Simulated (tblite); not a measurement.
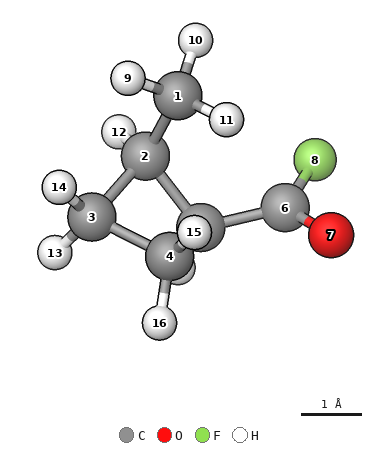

Starting structure of C6H9FO. Style: ball-and-stick. Shown at a tilt.

The calculation used GFN2-xTB geometry optimisation, gas phase (tblite 0.8.0).

```xyz
17

C    -1.0424    1.1062   -0.5817
C    -0.5244   -0.3209   -0.6748
C    -0.9028   -1.1208    0.5930
C     0.2884   -0.4140    1.2373
C     0.8989   -0.4601   -0.1231
C     1.8155    0.6152   -0.5125
O     2.3441    1.2882    0.3650
F     2.1162    0.8936   -1.8247
H    -2.0911    1.0674   -0.1617
H    -1.1425    1.5619   -1.5840
H    -0.4251    1.7218    0.0695
H    -0.7503   -0.8461   -1.5964
H    -0.7967   -2.1978    0.5027
H    -1.8931   -0.7910    0.9585
H     0.0364    0.5555    1.6744
H     0.7790   -1.1497    1.9486
H     1.2828   -1.4974   -0.3001
```

### Where does the relaxation end?

After 60 geometry steps the energy has fallen by 23.4 kcal/mol. H15 moves most after the best rigid fit: 0.86 Å. Largest moves by element: H 0.86 Å, O 0.53 Å, C 0.43 Å, F 0.20 Å. Some distances before and after: C6–O7 1.226 → 1.180 Å, C4–C5 1.492 → 1.536 Å, C1–H9 1.130 → 1.088 Å, C5–H17 1.120 → 1.091 Å. Bond angles that change, for instance: C5–C6–F8 122.6° → 110.6°, C5–C6–O7 118.8° → 130.6°, C3–C4–H16 107.5° → 115.9°. Among other motions, torsion angles change about C1–C2 by about 35°, C2–C5 by about 30°, C5–C6 by about 25°. Cost: 1.2 s on 1 thread of Intel(R) Xeon(R) Processor @ 2.50GHz (shared host).

Step by step:

```csv
step,"E − E(0), kcal/mol"
0,0.00
1,-6.24
2,-9.96
3,-12.26
4,-14.94
5,-15.85
6,-16.56
7,-17.11
8,-17.56
9,-17.89
10,-18.16
13,-18.82
15,-19.31
18,-19.90
21,-20.52
23,-20.90
26,-21.31
28,-21.63
31,-22.31
34,-22.82
36,-23.13
39,-23.33
42,-23.39
44,-23.40
47,-23.41
49,-23.41
52,-23.41
55,-23.42
57,-23.42
60,-23.42
```

Final geometry:

```xyz
17

C    -1.1062    1.0537   -0.8297
C    -0.5925   -0.3509   -0.5658
C    -0.9658   -0.9198    0.8153
C     0.4954   -0.7892    1.2686
C     0.9146   -0.4412   -0.1672
C     1.6913    0.8108   -0.3321
O     1.9689    1.6509    0.4488
F     2.1074    0.9533   -1.6320
H    -2.1867    1.0321   -0.9562
H    -0.6632    1.4630   -1.7357
H    -0.8692    1.7144    0.0014
H    -0.8467   -0.9973   -1.4076
H    -1.3146   -1.9493    0.7777
H    -1.6831   -0.3237    1.3737
H     0.6674    0.0387    1.9531
H     0.9480   -1.6892    1.6769
H     1.4277   -1.2439   -0.6992
```

After the run, drawn alike:

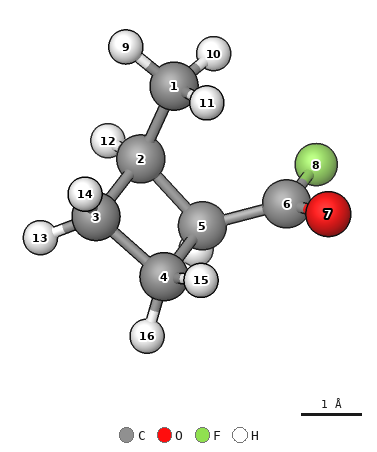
